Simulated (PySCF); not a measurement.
## Electronic structure of C7H9B2F (SMILES C=CC1=CBC(F)=CB1C) in real space

The calculation's input:

```
{"job": {"kind": "nmr", "xc": "PBE0", "basis": "pcSseg-1"}, "charge": 0, "multiplicity": 1}
C     -2.342155     1.508325     0.068198
C     -1.853923     0.560701    -0.729162
C     -0.641138    -0.196811    -0.471209
C     -0.418996    -1.346229    -1.169081
B      0.721393    -2.317214    -0.829487
C      1.638500    -1.909537     0.357644
F      2.607401    -2.779655     0.767828
C      1.486834    -0.765717     1.044700
B      0.521951     0.294087     0.463495
C      0.906064     1.815537     0.618445
H     -3.265690     2.015563    -0.155727
H     -1.844299     1.797885     0.977327
H     -2.410912     0.277005    -1.616157
H     -1.147506    -1.610954    -1.931803
H      0.837811    -3.356262    -1.353100
H      2.146576    -0.568894     1.882112
H      0.348189     2.490211    -0.025020
H      1.967847     1.981443     0.441647
H      0.732249     2.119766     1.651889
```

Run with:

```sh
OMP_NUM_THREADS=1 python probes_run.py task.json out
```

Geometry: GFN2-xTB.

Theory: PySCF 2.14.0, PBE0/pcSseg-1, SCF density, gas phase, non-relativistic.

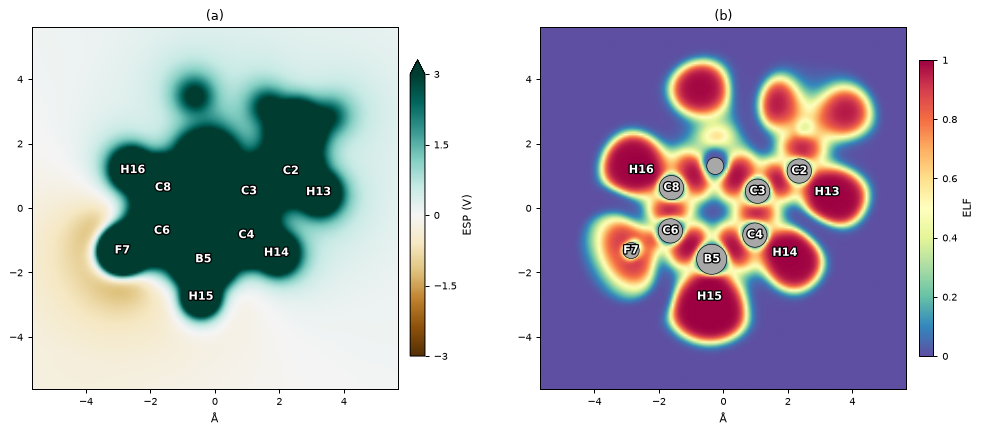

Figure 1. (a) electrostatic potential; (b) electron localisation function on the plane of atoms C3, C4 and B5. Grey discs cover the atomic cores in the ELF map.

Q: Read the bonding off the picture.

A: The section cuts through C, B, F and H sites.
C–C (1.34 Å): the ELF peaks at about 0.95 between the atoms: a short, multiple covalent bond.
C–F (1.37 Å): the ELF peaks at about 0.85 between the atoms; a shared but strongly polarised pair.
C–B (1.54 Å): the ELF peaks at about 1 between the atoms; a covalent bond.
C–H (1.09 Å): the ELF climbs to about 1 towards the hydrogen, as it does in any bond to H: a covalent bond by its length.
C–C (1.45 Å): the ELF peaks at about 0.95 between the atoms (a covalent bond).
The ELF also peaks beside F7, away from the bonds: lone-pair regions.
In this plane, outside the dense part of the molecule, the potential is most negative (−1.2 V) near F7.

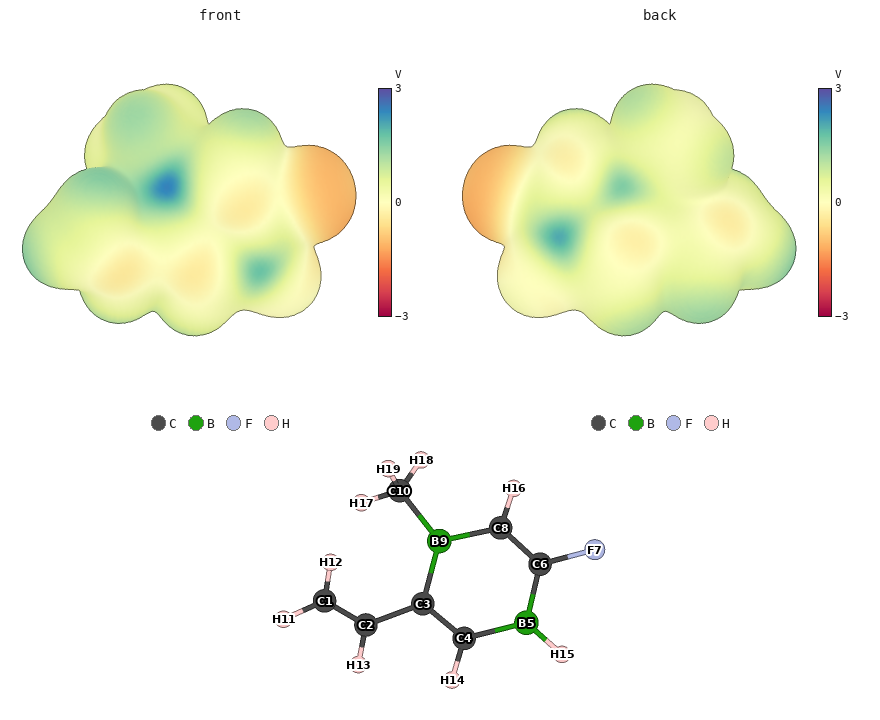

Figure 2. The electrostatic potential painted on the density surface at 0.004 e/bohr³, seen from the front and from behind; the colour scale runs from red (negative) to blue (positive). The bare structure is drawn below in the same view.

Q: Describe the electrostatic potential map.

A: The most negative region (about −1.1 V) lies over F7, the most positive (about +2.1 V) over B5 and B9.

Q: How polar is the molecule by this calculation?

A: Its dipole moment is 2.94 D.

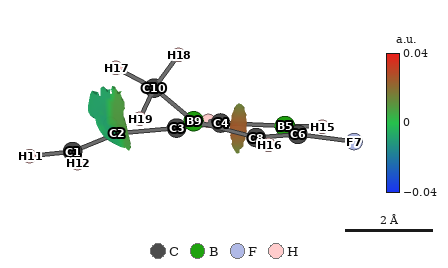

Figure 3. Non-covalent interaction (NCI) plot: the surface where the reduced density gradient is 0.5, for densities under 0.05 a.u., coloured by sign(λ₂)ρ; seen from one side.

Q: Identify the weak interactions.

A: Between H12 and C1 on one side and C10 and H17 on the other: a weak contact, attractive (blue-green) on one side and crowded (olive to red) on the other; inside the ring or cage of C3, C4, B5, C6, C8 and B9: steric crowding (red).

Run time: the PBE0/pcSseg-1 NMR shielding run behind this (19 atoms in its input) took 2.6 min of wall time on one thread of Intel Xeon at 2.5 GHz, with a peak memory of 1 GiB. The host was shared with other jobs.
